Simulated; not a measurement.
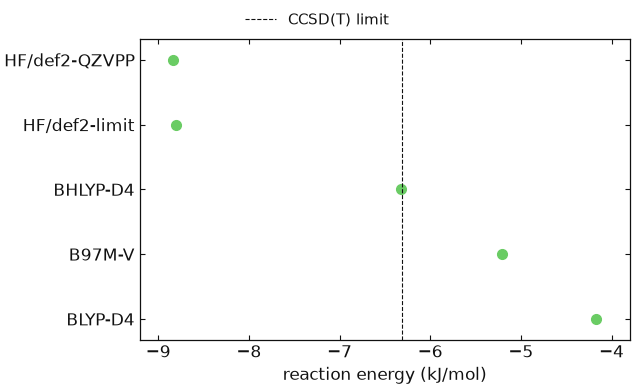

Electronic reaction energy of GaNH₂BrCl ([NH2][Ga]([Cl])[Br]) + InH₂Cl ([Cl][InH2]) → GaNH₂Cl₂ ([NH2][Ga]([Cl])[Cl]) + InH₂Br ([Br][InH2]) (SMILES in brackets) at several levels (functionals in def2-TZVPP unless a basis is named), isolated molecules at PBE0-D4 triple-zeta geometries, minima by their frequencies, no zero-point or thermal terms. The line is frozen-core CCSD(T) at the basis limit (MP2 extrapolated from triple and quadruple zeta, plus CCSD(T) less MP2 in a smaller set). Core potentials past Kr.

> Which level comes closest to the line (CCSD(T) limit), and which misses most?

Closest BHLYP-D4 (−6.3 kJ/mol), against −6.3 kJ/mol; farthest HF/def2-QZVPP (−8.8 kJ/mol).

> What do zero-point energy and temperature add?

Zero-point change 0.2 kJ/mol; at 298.15 K and 1 bar the CCSD(T) limit plus thermal terms gives an enthalpy of reaction of −6.2 and a free energy of −4.6 kJ/mol (harmonic PBE0-D4 modes, ideal gas).

Caveats: no scalar relativity up to krypton; outer-core shells are correlated without core-valence functions, which makes the correlated values less sure; spin-orbit coupling is left out, and with In it can shift these values.
